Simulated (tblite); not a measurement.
# BH2SBrO (SMILES OB(S)Br) at GFN1-xTB

Aim: a geometry optimisation of BH2SBrO. 

Program for the calculation: tblite 0.8.0.

30 further runs of the same task are left out: 30 set aside as unsound or not needed.

## (1) Starting point

BH2SBrO has 6 atoms, charge 0, and is taken as a singlet. SMILES: `OB(S)Br`. The shape is that of a GFN2-xTB optimisation. This is one conformer, not always the lowest. The run starts from this shape.

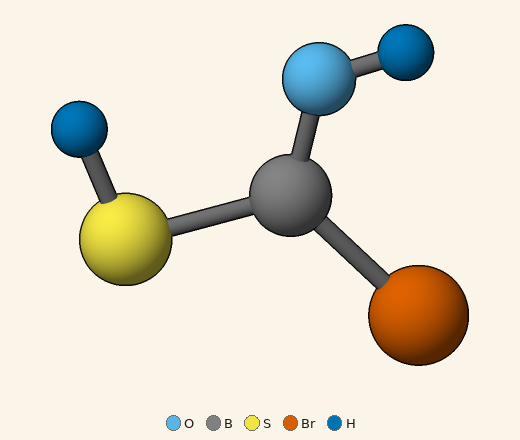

The structure, seen from a chosen angle (oxygen blue, boron grey, sulfur yellow, bromine orange, hydrogen blue).

## (2) A structure relaxation at GFN1-xTB

Contents of geom.xyz:

```xyz
6

O      0.390070     0.791970    -0.667630
B     -0.274250    -0.204480    -0.086570
S      0.245710    -0.744960     1.552280
Br    -1.749730    -1.064750    -0.932680
H      0.145730     1.101300    -1.541310
H      1.242470     0.120920     1.675920
```

Contents of calc.py:

```python
"""GFN1-xTB geometry optimisation"""
import json
import numpy as np
from tblite.interface import Calculator
from tblite.interface import symbols_to_numbers
from scipy.optimize import minimize

symbols = list(map(str, np.loadtxt("geom.xyz", skiprows=2, usecols=0, dtype=str, ndmin=1)))
numbers = np.array(symbols_to_numbers(symbols))
positions = np.loadtxt("geom.xyz", skiprows=2, usecols=(1, 2, 3), ndmin=2) / 0.529177210903

calc = Calculator("GFN1-xTB", numbers, positions, charge=0, uhf=0)
calc.set("verbosity", 0)
calc.set("accuracy", 0.01)
last, frames, energies, grads = [None], [], [], []

def fun(x):
    calc.update(x.reshape(-1, 3))
    last[0] = calc.singlepoint(last[0])
    return float(last[0].get('energy')), last[0].get('gradient').ravel()

def show(x):
    e, g = fun(x)
    frames.append(x.reshape(-1, 3).tolist())
    energies.append(e)
    grads.append(g.reshape(-1, 3).tolist())
    print(f"{len(energies) - 1:4d} {e:16.9f} {np.abs(g).max():12.3e} {np.linalg.norm(g):12.3e}")

print("step      energy/Eh       max grad     grad norm")
show(positions.ravel())
opt = minimize(fun, positions.ravel(), jac=True, method="BFGS", callback=show, options={"gtol": 3e-05, "maxiter": 500})
print("converged:", opt.success, "-", opt.message)
fun(opt.x)
res = last[0]
final = opt.x.reshape(-1, 3)
print("final geometry (angstrom)")
for s, p in zip(symbols, final * 0.529177210903):
    print(f"{s:<2} {p[0]:12.6f} {p[1]:12.6f} {p[2]:12.6f}")
print(f"total energy: {res.get('energy'):.8f} Eh")
eps = np.atleast_2d(res.get("orbital-energies")) * 27.211386
occ = np.atleast_2d(res.get("orbital-occupations"))
filled = occ.sum(axis=0) if eps.shape[0] == 1 else occ[0]
homo = np.nonzero(filled > 0.5)[0].max()
print("  MO   occupation   energy/eV")
for i in range(max(0, homo - 4), min(eps.shape[1], homo + 5)):
    print(f"{i + 1:4d} {filled[i]:10.4f} {eps[0, i]:12.4f}")
mu = res.get("dipole") * 2.541746
print(f"|mu|: {np.linalg.norm(mu):.4f} D, components " + " ".join(f"{c:.4f}" for c in mu))
q = res.get("charges")
print("Charges:", " ".join(f"{s}{i + 1}={c:+.4f}" for i, (s, c) in enumerate(zip(symbols, q))))
out = {k: np.asarray(res.get(k)).tolist() for k in ("energy", "gradient", "charges", "dipole", "orbital-energies", "orbital-occupations")}
out.update(symbols=symbols, positions=(positions * 0.529177210903).tolist(), final=final.tolist(), frames=frames, step_energies=energies, grads=grads, success=bool(opt.success))
json.dump(out, open("results.json", "w"))
```

Command:

```
$ python calc.py
```

The log of the run:

```text
step      energy/Eh       max grad     grad norm
   0    -14.871268901    2.847e-02    4.786e-02
   1    -14.872858136    1.066e-02    2.130e-02
   2    -14.873330558    3.654e-03    6.554e-03
   3    -14.873375197    2.418e-03    4.430e-03
   4    -14.873404708    1.274e-03    2.458e-03
   5    -14.873412494    1.164e-03    2.381e-03
   6    -14.873425528    1.206e-03    2.761e-03
   7    -14.873446531    2.092e-03    3.535e-03
   8    -14.873475823    2.728e-03    4.152e-03
   9    -14.873495472    2.134e-03    3.298e-03
  10    -14.873508410    7.725e-04    1.788e-03
  11    -14.873512810    9.362e-04    1.426e-03
  12    -14.873516245    9.238e-04    1.366e-03
  13    -14.873519191    5.454e-04    1.074e-03
  14    -14.873520640    2.984e-04    5.645e-04
  15    -14.873521031    2.510e-04    3.458e-04
  16    -14.873521211    2.263e-04    3.451e-04
  17    -14.873521495    1.815e-04    4.068e-04
  18    -14.873521916    2.022e-04    4.564e-04
  19    -14.873522281    1.775e-04    3.701e-04
  20    -14.873522464    1.156e-04    2.386e-04
  21    -14.873522549    1.005e-04    2.127e-04
  22    -14.873522643    1.250e-04    2.513e-04
  23    -14.873522793    1.578e-04    3.052e-04
  24    -14.873523007    1.492e-04    3.038e-04
  25    -14.873523132    9.141e-05    1.794e-04
  26    -14.873523166    2.940e-05    5.766e-05
converged: True - Optimization terminated successfully.
final geometry (angstrom)
O      0.410717     0.812567    -0.676994
B     -0.249465    -0.199223    -0.057237
S      0.249722    -0.743709     1.559583
Br    -1.762062    -1.054963    -0.968542
H      0.104407     1.071283    -1.549026
H      1.246681     0.114045     1.692226
total energy: -14.87352317 Eh
  MO   occupation   energy/eV
   8     2.0000     -13.2970
   9     2.0000     -12.2446
  10     2.0000     -11.7971
  11     2.0000     -11.3128
  12     2.0000     -11.2239
  13     0.0000      -5.7980
  14     0.0000      -4.7893
  15     0.0000      -3.9305
  16     0.0000      -3.4105
|mu|: 2.2434 D, components 0.9657 1.6503 -1.1735
Charges: O1=-0.5649 B2=+0.4474 S3=-0.2226 Br4=-0.1596 H5=+0.3522 H6=+0.1475
```

Run time: 3.9 s. Hardware: 1 thread of Intel Xeon at 2.50GHz (Skylake/Cascade Lake), shared host; peak memory 0.084 GiB.

Steps, from the record of the run:

```csv
step,energy from the first frame kept (eV),largest force (eV/Å)
0,0.0000,1.6333
2,-0.0561,0.2065
4,-0.0581,0.0904
6,-0.0587,0.0739
8,-0.0601,0.1609
10,-0.0609,0.0500
12,-0.0612,0.0538
14,-0.0613,0.0199
16,-0.0613,0.0129
18,-0.0613,0.0139
20,-0.0613,0.0079
22,-0.0613,0.0082
24,-0.0613,0.0108
26,-0.0613,0.0016
```

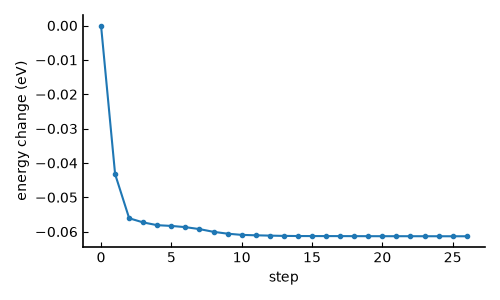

Energy along the run.

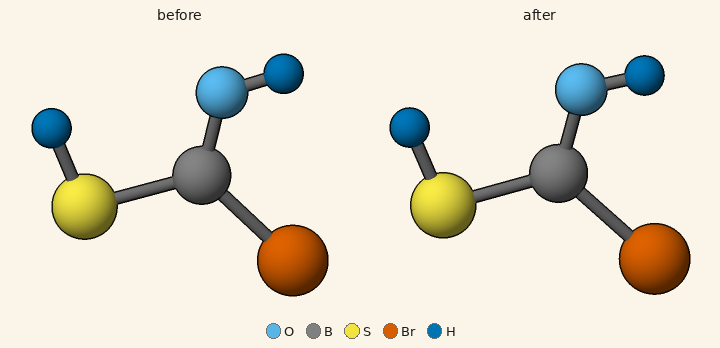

Before and after, at one scale.

After the run. Bond lengths: O1–B2 1.358 Å, B2–S3 1.778 Å, B2–Br4 1.962 Å, O1–H5 0.960 Å, S3–H6 1.322 Å. Angles: O1–B2–S3 120.5°, O1–B2–Br4 119.2°, S3–B2–Br4 120.4°, B2–O1–H5 117.4°, B2–S3–H6 96.0°.

## (3) Results

At GFN1-xTB:

```
               quantity         value
total energy at the end  -14.87352 Eh
          dipole moment        2.24 D
            HOMO energy     -11.22 eV
            LUMO energy      -5.80 eV
          HOMO–LUMO gap       5.43 eV
```

At the final geometry: Bond lengths: O1–B2 1.358 Å, B2–S3 1.778 Å, B2–Br4 1.962 Å, O1–H5 0.960 Å, S3–H6 1.322 Å. Angles: O1–B2–S3 120.5°, O1–B2–Br4 119.2°, S3–B2–Br4 120.4°, B2–O1–H5 117.4°, B2–S3–H6 96.0°. The optimisation took 26 steps and changed the energy by -0.061 eV. Mulliken charges run from -0.56 on O1 to +0.45 on B2.
